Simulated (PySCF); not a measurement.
# C₇H₉FO+ (doublet): open-shell or spin-flip excitations

Aim: compute the open-shell or spin-flip excitations of C₇H₉FO+ (doublet) (`C=CC1=CCO[C@@H]1CF`).

Programs: PySCF 2.14.0, with routines of our own; each step states its level. All values are computed. Atoms count from 0.

### Step 1. The system as given

18 atoms, charge 1, multiplicity 2; geometry from: GFN2-xTB.

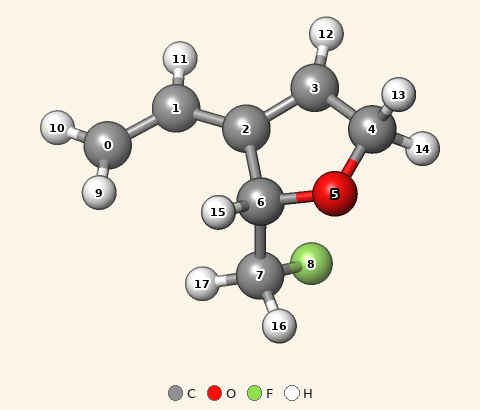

The starting geometry (carbon grey, oxygen red, fluorine green, hydrogen white).

### Step 2. Open-shell or spin-flip excitations: unrestricted TDA CAM-B3LYP/def2-SVP

The job: settings as JSON, then the geometry in Å.

```
{"job": {"kind": "uabs", "xc": "CAM-B3LYP", "basis": "def2-SVP", "nstates": 10, "tda": true}, "charge": 1, "multiplicity": 2}
C      0.824847     2.298534    -0.912121
C      1.331175     1.219923    -0.287428
C      0.555970     0.195954     0.334408
C      1.027587    -0.837508     1.098744
C     -0.101138    -1.664552     1.531503
O     -1.260882    -1.052003     1.066242
C     -0.928939     0.004834     0.209251
C     -1.333049    -0.392983    -1.248469
F     -0.600110    -1.475025    -1.610103
H     -0.231159     2.513650    -0.946253
H      1.474488     3.014853    -1.386448
H      2.403841     1.092561    -0.223260
H      2.050735    -1.038581     1.358942
H     -0.173809    -1.807814     2.622809
H     -0.027738    -2.694626     1.125116
H     -1.529044     0.884670     0.475318
H     -2.389076    -0.675275    -1.276568
H     -1.102457     0.419706    -1.943339
```

With the program's defaults for keys left out, this is: unrestricted TDA CAM-B3LYP/def2-SVP, vertical, gas phase, core orbitals frozen in the response.

Command:

```
$ OMP_NUM_THREADS=1 python excited_run.py task.json out
```

This one command runs all jobs of the session in turn.

The log of the run:

```text
coarse grid: 15360 points
cycle   1  E = -446.1053385385  dE =  1.944e+00  |g| = 5.510e-01  |ddm| = 3.216e+00
cycle   2  E = -446.0080284351  dE =  9.731e-02  |g| = 7.803e-01  |ddm| = 1.308e+00
cycle   3  E = -446.2263208258  dE = -2.183e-01  |g| = 1.001e-01  |ddm| = 7.643e-01
cycle   4  E = -446.2297105275  dE = -3.390e-03  |g| = 4.781e-02  |ddm| = 1.404e-01
cycle   5  E = -446.2307746641  dE = -1.064e-03  |g| = 1.096e-02  |ddm| = 5.423e-02
cycle   6  E = -446.2308851514  dE = -1.105e-04  |g| = 5.424e-03  |ddm| = 1.631e-02
cycle   7  E = -446.2309420299  dE = -5.688e-05  |g| = 3.458e-03  |ddm| = 1.174e-02
cycle   8  E = -446.2309943840  dE = -5.235e-05  |g| = 2.241e-03  |ddm| = 1.785e-02
cycle   9  E = -446.2310083928  dE = -1.401e-05  |g| = 1.295e-03  |ddm| = 9.015e-03
cycle  10  E = -446.2310148289  dE = -6.436e-06  |g| = 7.811e-04  |ddm| = 7.086e-03
final grid: 149616 points
cycle  11  E = -446.3193175852  dE = -4.316e-05  |g| = 3.140e-03  |ddm| = 1.815e-02
cycle  12  E = -446.3193182179  dE = -6.327e-07  |g| = 3.364e-03  |ddm| = 5.941e-03
cycle  13  E = -446.3193223576  dE = -4.140e-06  |g| = 4.536e-04  |ddm| = 3.108e-03
cycle  14  E = -446.3193225626  dE = -2.050e-07  |g| = 1.987e-04  |ddm| = 8.045e-04
cycle  15  E = -446.3193227173  dE = -1.547e-07  |g| = 1.738e-04  |ddm| = 7.713e-04
cycle  16  E = -446.3193227872  dE = -6.990e-08  |g| = 1.017e-04  |ddm| = 4.618e-04
cycle  17  E = -446.3193228969  dE = -1.097e-07  |g| = 6.050e-05  |ddm| = 1.230e-03
cycle  18  E = -446.3193229118  dE = -1.490e-08  |g| = 2.558e-05  |ddm| = 4.553e-04
cycle  19  E = -446.3193229142  dE = -2.362e-09  |g| = 1.377e-05  |ddm| = 1.484e-04
cycle  20  E = -446.3193229147  dE = -5.730e-10  |g| = 6.400e-06  |ddm| = 6.566e-05
converged SCF energy = -446.3193229147

Static polarisability (au): isotropic 99.883, principal 48.500 86.149 165.001

<S^2> of the reference = 0.7730 (exact 0.7500)

Excitations
state   eV       nm        f      <S^2>   main configurations
  1   1.5076    822.4   0.08085   0.783   Hb->Lb 0.96
  2   2.9813    415.9   0.00810   0.809   H-2b->Lb 0.62, H-1b->Lb 0.18, H-4b->Lb 0.12
  3   3.1787    390.0   0.00096   0.854   H-1b->Lb 0.52, H-2b->Lb 0.20
  4   3.5579    348.5   0.00152   0.834   H-4b->Lb 0.59, H-1b->Lb 0.25
  5   3.6745    337.4   0.01705   0.801   H-3b->Lb 0.83
  6   4.1902    295.9   0.00225   0.821   H-5b->Lb 0.87
  7   4.3474    285.2   0.22886   0.913   Ha->La 0.51, Hb->L+1b 0.16, H-2b->Lb 0.12, H-4b->Lb 0.10
  8   4.7935    258.7   0.00422   2.335   H-1a->La 0.40, Ha->La 0.23, Hb->L+1b 0.20
  9   4.9998    248.0   0.01323   0.819   H-6b->Lb 0.65, H-7b->Lb 0.25
 10   5.3542    231.6   0.00106   0.845   H-7b->Lb 0.61, H-6b->Lb 0.19, H-8b->Lb 0.10
```

Run time: 4.1 min. Hardware: 1 thread of Intel Xeon at 2.50GHz, shared host; peak memory 0.74 GiB.

In short:

```csv
quantity,value
⟨S²⟩,0.773
```

Löwdin spin populations:

C0 0.30; C1 -0.04; C2 0.13; C3 0.31; C4 0.01; O5 0.07; C6 0.01; C7 0.05; F8 0.01; H9 0.00; H10 0.00; H11 0.00; H12 0.00; H13 0.05; H14 0.07; H15 0.03; H16 0.00; H17 0.00

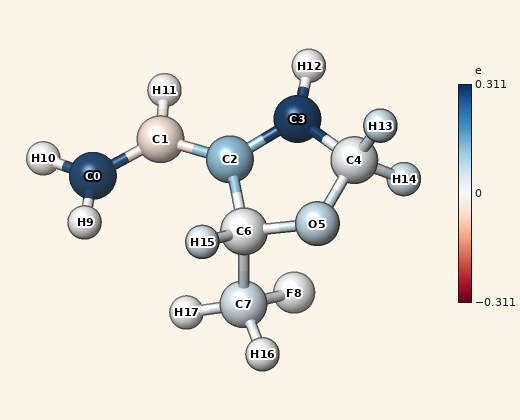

Löwdin spin populations, as colours on the atoms.

The fields below are evaluated on a grid from the run's orbitals.

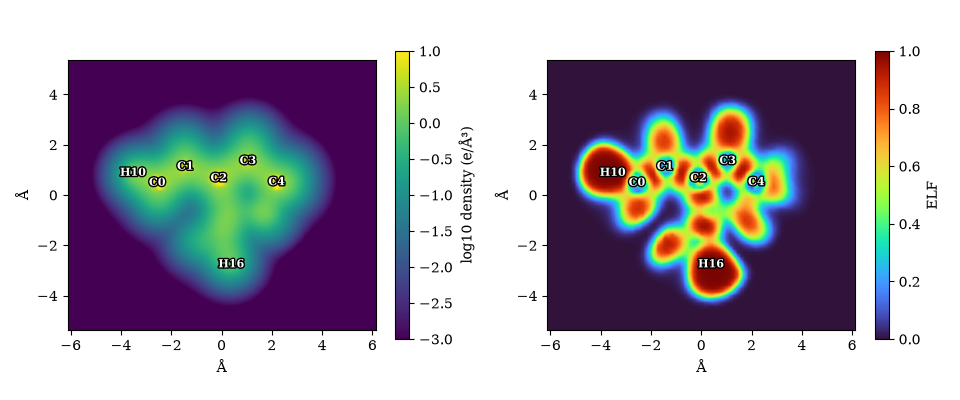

Density (left) and ELF (right) in a plane through or near 7 of the atoms.

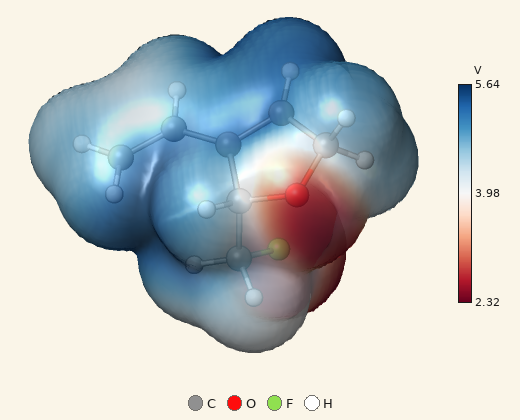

Electrostatic potential on the surface of density 0.002 e/bohr³; red is low, blue high. It runs from 2.32 V near F8 to 5.64 V near H9.

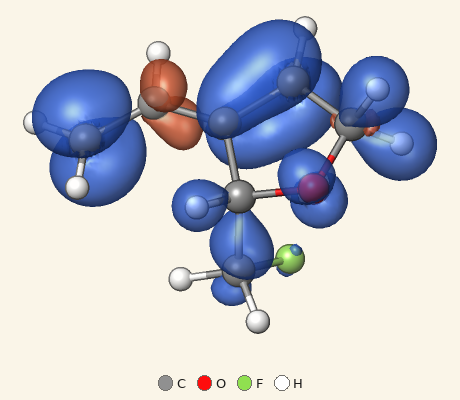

Spin density at ±0.02 e/Å³ (alpha excess blue, beta excess red).

### Step 3. Open-shell or spin-flip excitations: unrestricted TDA BLYP/def2-SVP

Settings changed since step 2:

```diff
@@ -1,2 +1,2 @@
-{"job": {"kind": "uabs", "xc": "CAM-B3LYP", "basis": "def2-SVP", "nstates": 10, "tda": true}, "charge": 1, "multiplicity": 2}
+{"job": {"kind": "uabs", "xc": "BLYP", "basis": "def2-SVP", "nstates": 4, "tda": true}, "charge": 1, "multiplicity": 2}
 C      0.824847     2.298534    -0.912121
```

With the program's defaults for keys left out, this is: unrestricted TDA BLYP/def2-SVP, vertical, gas phase, core orbitals frozen in the response.

The log of the run:

```text
coarse grid: 15360 points
cycle   1  E = -446.1583645952  dE =  1.344e+00  |g| = 5.441e-01  |ddm| = 3.376e+00
cycle   2  E = -444.6663371508  dE =  1.492e+00  |g| = 1.695e+00  |ddm| = 2.413e+00
cycle   3  E = -446.1325938173  dE = -1.466e+00  |g| = 4.896e-01  |ddm| = 2.099e+00
cycle   4  E = -446.2585681080  dE = -1.260e-01  |g| = 1.490e-01  |ddm| = 8.289e-01
cycle   5  E = -446.2524183820  dE =  6.150e-03  |g| = 1.659e-01  |ddm| = 4.156e-01
cycle   6  E = -446.2722089976  dE = -1.979e-02  |g| = 4.520e-02  |ddm| = 3.003e-01
cycle   7  E = -446.2732413820  dE = -1.032e-03  |g| = 1.988e-02  |ddm| = 5.191e-02
cycle   8  E = -446.2734398362  dE = -1.985e-04  |g| = 5.806e-03  |ddm| = 2.356e-02
cycle   9  E = -446.2734545970  dE = -1.476e-05  |g| = 3.738e-03  |ddm| = 1.038e-02
cycle  10  E = -446.2734600111  dE = -5.414e-06  |g| = 1.393e-03  |ddm| = 4.590e-03
final grid: 149616 points
cycle  11  E = -446.3805017243  dE = -5.773e-05  |g| = 7.727e-03  |ddm| = 3.683e-02
cycle  12  E = -446.3800591831  dE =  4.425e-04  |g| = 2.745e-02  |ddm| = 5.056e-02
cycle  13  E = -446.3804236229  dE = -3.644e-04  |g| = 1.412e-02  |ddm| = 5.917e-02
cycle  14  E = -446.3805339445  dE = -1.103e-04  |g| = 1.483e-03  |ddm| = 2.068e-02
cycle  15  E = -446.3805349843  dE = -1.040e-06  |g| = 3.715e-04  |ddm| = 1.846e-03
cycle  16  E = -446.3805350384  dE = -5.408e-08  |g| = 2.024e-04  |ddm| = 5.881e-04
cycle  17  E = -446.3805350632  dE = -2.480e-08  |g| = 6.811e-05  |ddm| = 3.446e-04
cycle  18  E = -446.3805350665  dE = -3.324e-09  |g| = 2.422e-05  |ddm| = 1.014e-04
cycle  19  E = -446.3805350668  dE = -3.246e-10  |g| = 6.390e-06  |ddm| = 3.021e-05
converged SCF energy = -446.3805350668

Static polarisability (au): isotropic 94.692, principal 51.822 88.781 143.471

<S^2> of the reference = 0.7526 (exact 0.7500)

Excitations
state   eV       nm        f      <S^2>   main configurations
  1   1.6810    737.6   0.05137   0.755   Hb->Lb 0.58, H-1b->Lb 0.37
  2   1.9317    641.8   0.05525   0.756   H-1b->Lb 0.62, Hb->Lb 0.34
  3   2.6151    474.1   0.01331   0.762   H-3b->Lb 0.67, H-2b->Lb 0.19, H-4b->Lb 0.08
  4   2.7277    454.5   0.02264   0.754   H-2b->Lb 0.70, H-3b->Lb 0.14, H-4b->Lb 0.11
```

Wall time 3.1 min (1 thread of Intel Xeon at 2.50GHz, shared host); peak memory 0.64 GiB.

Key values:

```csv
quantity,value
⟨S²⟩,0.753
```

### Step 4. Open-shell or spin-flip excitations: unrestricted TDA X3LYP/cc-pVDZ

Settings changed since step 3:

```diff
@@ -1,2 +1,2 @@
-{"job": {"kind": "uabs", "xc": "BLYP", "basis": "def2-SVP", "nstates": 4, "tda": true}, "charge": 1, "multiplicity": 2}
+{"job": {"kind": "uabs", "xc": "X3LYP", "basis": "cc-pVDZ", "nstates": 6, "tda": true, "scf": {"guess": "atom", "fallback": true}}, "charge": 1, "multiplicity": 2}
 C      0.824847     2.298534    -0.912121
```

Level: unrestricted TDA X3LYP/cc-pVDZ, vertical, gas phase, core orbitals frozen in the response.

The log of the run:

```text
final grid: 149616 points
cycle   1  E = -446.4972707107  dE =  2.843e+00  |g| = 6.146e-01  |ddm| = 6.892e+00
cycle   2  E = -446.4813787087  dE =  1.589e-02  |g| = 6.302e-01  |ddm| = 2.694e+00
cycle   3  E = -446.6832889624  dE = -2.019e-01  |g| = 1.380e-01  |ddm| = 1.340e+00
cycle   4  E = -446.6920662177  dE = -8.777e-03  |g| = 8.185e-02  |ddm| = 3.864e-01
cycle   5  E = -446.6950641667  dE = -2.998e-03  |g| = 2.684e-02  |ddm| = 1.467e-01
cycle   6  E = -446.6953717401  dE = -3.076e-04  |g| = 1.259e-02  |ddm| = 5.817e-02
cycle   7  E = -446.6954484111  dE = -7.667e-05  |g| = 4.886e-03  |ddm| = 2.002e-02
cycle   8  E = -446.6954643841  dE = -1.597e-05  |g| = 3.674e-03  |ddm| = 1.137e-02
cycle   9  E = -446.6954767488  dE = -1.236e-05  |g| = 1.444e-03  |ddm| = 1.192e-02
cycle  10  E = -446.6954783838  dE = -1.635e-06  |g| = 7.485e-04  |ddm| = 3.593e-03
cycle  11  E = -446.6954789473  dE = -5.634e-07  |g| = 3.321e-04  |ddm| = 2.768e-03
cycle  12  E = -446.6954790511  dE = -1.038e-07  |g| = 1.447e-04  |ddm| = 1.093e-03
cycle  13  E = -446.6954790752  dE = -2.410e-08  |g| = 9.174e-05  |ddm| = 5.305e-04
cycle  14  E = -446.6954790857  dE = -1.052e-08  |g| = 2.764e-05  |ddm| = 4.569e-04
cycle  15  E = -446.6954790862  dE = -4.908e-10  |g| = 1.738e-05  |ddm| = 7.685e-05
converged SCF energy = -446.6954790862

Static polarisability (au): isotropic 97.935, principal 48.626 88.534 156.646

<S^2> of the reference = 0.7599 (exact 0.7500)

Excitations
state   eV       nm        f      <S^2>   main configurations
  1   1.5586    795.5   0.08936   0.768   Hb->Lb 0.96
  2   2.6024    476.4   0.00293   0.766   H-1b->Lb 0.93
  3   2.8779    430.8   0.00496   0.804   H-2b->Lb 0.65, H-4b->Lb 0.11, H-3b->Lb 0.09
  4   3.1915    388.5   0.01811   0.794   H-3b->Lb 0.72, H-2b->Lb 0.15, H-4b->Lb 0.08
  5   3.2679    379.4   0.00310   0.808   H-4b->Lb 0.68, H-3b->Lb 0.14, Ha->La 0.12
  6   3.9178    316.5   0.00154   0.779   H-5b->Lb 0.96
```

Wall time 3.2 min (1 thread of Intel Xeon at 2.50GHz, shared host); peak memory 0.75 GiB.

Key values:

```csv
quantity,value
⟨S²⟩,0.760
```

### Step 5. Open-shell or spin-flip excitations: unrestricted TDA CAM-B3LYP/def2-SVP

Settings changed since step 4:

```diff
@@ -1,2 +1,2 @@
-{"job": {"kind": "uabs", "xc": "X3LYP", "basis": "cc-pVDZ", "nstates": 6, "tda": true, "scf": {"guess": "atom", "fallback": true}}, "charge": 1, "multiplicity": 2}
+{"job": {"kind": "uabs", "xc": "CAM-B3LYP", "basis": "def2-SVP", "nstates": 2, "tda": true, "max_iter": 2, "scf": {"max_cycle": 79}}, "charge": 1, "multiplicity": 2}
 C      0.824847     2.298534    -0.912121
```

With the program's defaults for keys left out, this is: unrestricted TDA CAM-B3LYP/def2-SVP, vertical, gas phase, core orbitals frozen in the response.

The log of the run:

```text
final grid: 149616 points
cycle   1  E = -446.1923600262  dE =  1.951e+00  |g| = 5.540e-01  |ddm| = 3.214e+00
cycle   2  E = -446.0927681992  dE =  9.959e-02  |g| = 7.863e-01  |ddm| = 1.316e+00
cycle   3  E = -446.3146023325  dE = -2.218e-01  |g| = 1.004e-01  |ddm| = 7.709e-01
cycle   4  E = -446.3180172605  dE = -3.415e-03  |g| = 4.798e-02  |ddm| = 1.410e-01
cycle   5  E = -446.3190855516  dE = -1.068e-03  |g| = 1.097e-02  |ddm| = 5.432e-02
cycle   6  E = -446.3191940959  dE = -1.085e-04  |g| = 5.372e-03  |ddm| = 1.619e-02
cycle   7  E = -446.3192495060  dE = -5.541e-05  |g| = 3.406e-03  |ddm| = 1.157e-02
cycle   8  E = -446.3192996479  dE = -5.014e-05  |g| = 2.227e-03  |ddm| = 1.731e-02
cycle   9  E = -446.3193133264  dE = -1.368e-05  |g| = 1.288e-03  |ddm| = 8.857e-03
cycle  10  E = -446.3193196583  dE = -6.332e-06  |g| = 7.767e-04  |ddm| = 7.023e-03
cycle  11  E = -446.3193220783  dE = -2.420e-06  |g| = 4.741e-04  |ddm| = 4.795e-03
cycle  12  E = -446.3193228682  dE = -7.899e-07  |g| = 1.185e-04  |ddm| = 3.843e-03
cycle  13  E = -446.3193228924  dE = -2.426e-08  |g| = 9.792e-05  |ddm| = 4.063e-04
cycle  14  E = -446.3193229133  dE = -2.088e-08  |g| = 3.245e-05  |ddm| = 7.821e-04
cycle  15  E = -446.3193229142  dE = -9.046e-10  |g| = 1.951e-05  |ddm| = 1.199e-04
converged SCF energy = -446.3193229142

Static polarisability (au): isotropic 99.886, principal 48.501 86.151 165.005

<S^2> of the reference = 0.7730 (exact 0.7500)

Excitations
state   eV       nm        f      <S^2>   main configurations
  1   1.5274    811.7   0.08509   0.775   Hb->Lb 0.97
  2   2.9934    414.2   0.00830   0.796   H-2b->Lb 0.58, H-1b->Lb 0.20, H-4b->Lb 0.13
```

Wall time 3 min (1 thread of Intel Xeon at 2.50GHz, shared host); peak memory 0.82 GiB.

Diagnosis: The run did not converge. Numbers from the part that failed are no properties of the molecule.

### Step 6. Summary of results

```
                                                                                           quantity                               value
lowest and brightest state of nearly pure spin, of 10 (step 2, unrestricted TDA CAM-B3LYP/def2-SVP)         1.51 eV; 4.35 eV, f = 0.229
      lowest and brightest state of nearly pure spin, of 4 (step 3, unrestricted TDA BLYP/def2-SVP)         1.68 eV; 1.93 eV, f = 0.055
      lowest and brightest state of nearly pure spin, of 6 (step 4, unrestricted TDA X3LYP/cc-pVDZ)         1.56 eV; 1.56 eV, f = 0.089
                                                                                               runs  1 failed, 0 ended on unsound input
```

What this shows: States whose ⟨S²⟩ lies well above the reference's are mixtures of spin states, an artefact of the unrestricted response, and are left out of the summary. The lowest state of nearly pure spin runs from 1.51 to 1.68 eV over the runs.
